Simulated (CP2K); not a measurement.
# C 1s spectrum of oxamide

Oxamide (C₂H₄N₂O₂) as a free molecule: its C 1s excitations, computed by linear-response time-dependent DFT in CP2K (PBE with 45 % exact exchange, aug-cc-pVDZ basis) at a relaxed geometry; the core level is corrected by the GW2X method. Each line is drawn as a Gaussian of 0.5 eV full width. The dashed line marks the ionisation threshold.

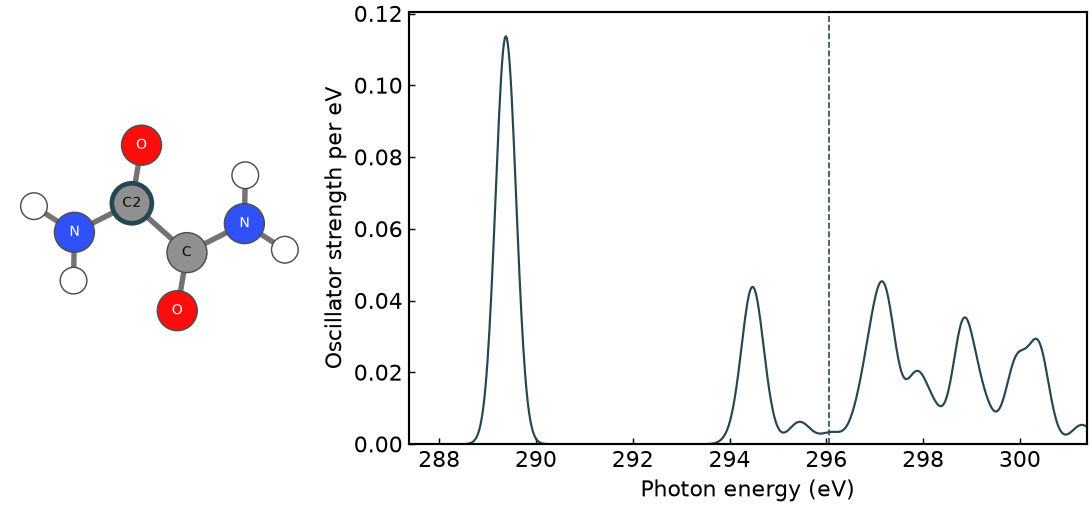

The first maximum lies at 289.4 eV, 6.7 eV below the threshold at 296.1 eV. C2 stands for two atoms with the same bonds; the curves are for one atom. C 1s lines computed in this way lie anywhere from about right to 2.5 eV too high, depending on the molecule; vibrations are left out. Above the threshold the continuum is cut into single lines by the finite basis, so their positions mean little.

Run time: 21 s on 2 threads of Arm Neoverse V2, shared host (CP2K, core-level spectrum, PBEh(45%), all-electron, C2H4N2O2, 10 atoms, basis aug-cc-pVDZ).
